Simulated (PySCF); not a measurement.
## Electronic structure of C$_{5}$H$_{15}$NSi$_{2}$ in real space

```yaml
atoms:
  - { symbol: C, position_ang: [3.5734, 1.0375, 0.1298] }
  - { symbol: C, position_ang: [2.5641, 0.1217, -0.4804] }
  - { symbol: C, position_ang: [2.0533, -0.9442, 0.1163] }
  - { symbol: C, position_ang: [1.0078, -1.8247, -0.4647] }
  - { symbol: Si, position_ang: [-0.7048, -1.3767, 0.2692] }
  - { symbol: Si, position_ang: [-1.1779, 0.8174, -0.2720] }
  - { symbol: N, position_ang: [-2.6307, 1.2554, 0.5456] }
  - { symbol: C, position_ang: [-3.8664, 0.5196, 0.4412] }
  - { symbol: H, position_ang: [3.8410, 0.7090, 1.1317] }
  - { symbol: H, position_ang: [4.4768, 1.0751, -0.4798] }
  - { symbol: H, position_ang: [3.1743, 2.0508, 0.1884] }
  - { symbol: H, position_ang: [2.2471, 0.3780, -1.4840] }
  - { symbol: H, position_ang: [2.3685, -1.1971, 1.1212] }
  - { symbol: H, position_ang: [1.2379, -2.8686, -0.2521] }
  - { symbol: H, position_ang: [0.9773, -1.7078, -1.5487] }
  - { symbol: H, position_ang: [-0.6417, -1.6706, 1.7108] }
  - { symbol: H, position_ang: [-1.6469, -2.3807, -0.2660] }
  - { symbol: H, position_ang: [-1.2393, 1.0180, -1.7402] }
  - { symbol: H, position_ang: [-0.2393, 1.8269, 0.2318] }
  - { symbol: H, position_ang: [-2.8063, 2.2412, 0.6714] }
  - { symbol: H, position_ang: [-4.4427, 0.7883, -0.4524] }
  - { symbol: H, position_ang: [-4.4899, 0.7026, 1.3193] }
  - { symbol: H, position_ang: [-3.6402, -0.5441, 0.3927] }
```

Geometry: GFN2-xTB.

Computed with PBE0/pcSseg-1, SCF density, gas phase, non-relativistic (PySCF).

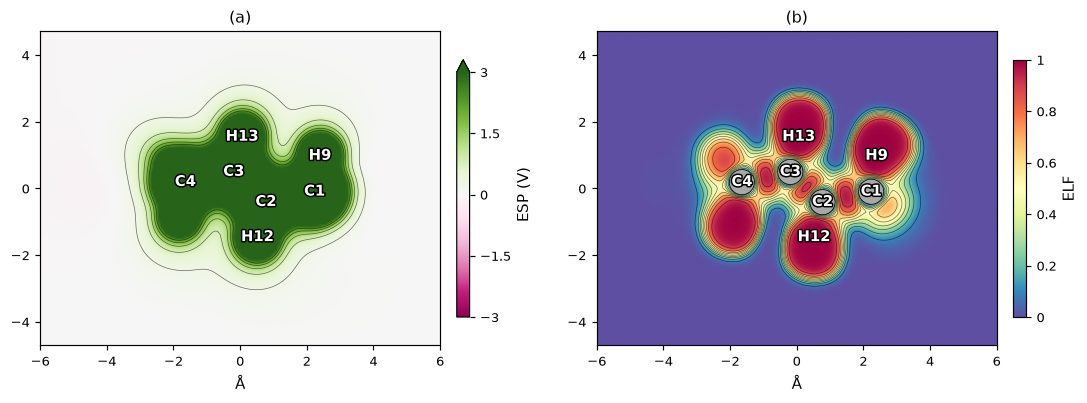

Figure 1. (a) electrostatic potential; (b) electron localisation function on the plane of atoms C3, C2 and H12. Grey discs cover the atomic cores in the ELF map.

Q: Interpret the plot.

A: The plane passes through C and H nuclei. C–C (1.32 Å): the ELF peaks at about 0.90 between the atoms: a multiple bond. C–C (1.49 Å): the ELF peaks at about 0.95 between the atoms; a shared electron pair. The potential has no marked negative region in this plane.

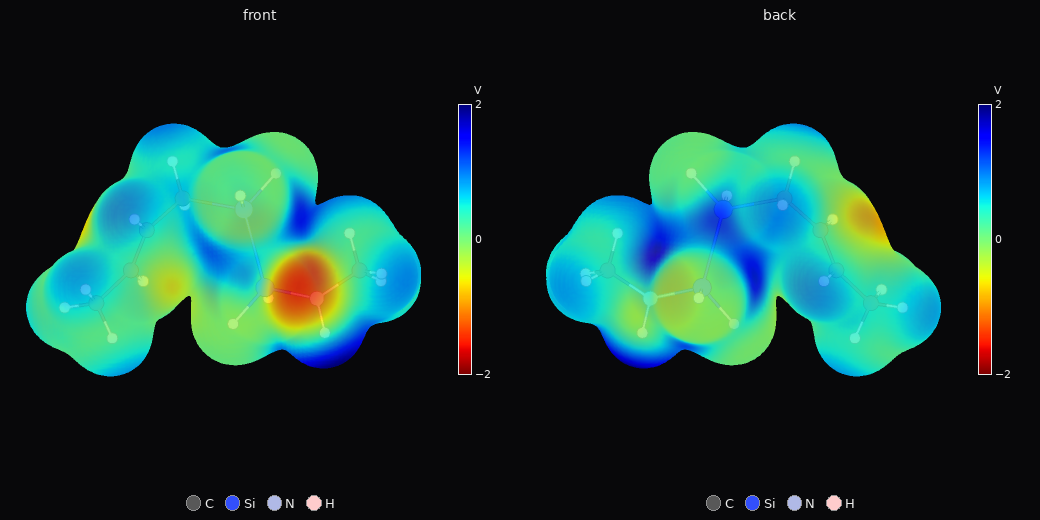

Figure 2. The electrostatic potential painted on the density surface at 0.004 e/bohr³, seen from the front and from behind; the colour scale runs from red (negative) to blue (positive).

Q: Where is the surface potential most negative and most positive?

A: The most negative region (about −1.5 V) lies over N7, the most positive (about +1.9 V) over H20. N7 is a likely acceptor of a hydrogen bond.

Q: What dipole moment does the calculation give?

A: Its dipole moment is 0.84 D.

Time and hardware: the PBE0/pcSseg-1 NMR shielding run behind this (23 atoms in its input) needed 1.7 min of wall time on one thread of Arm Neoverse N1, with a peak memory of 1.1 GiB. The host was shared with other jobs, which can slow a run.
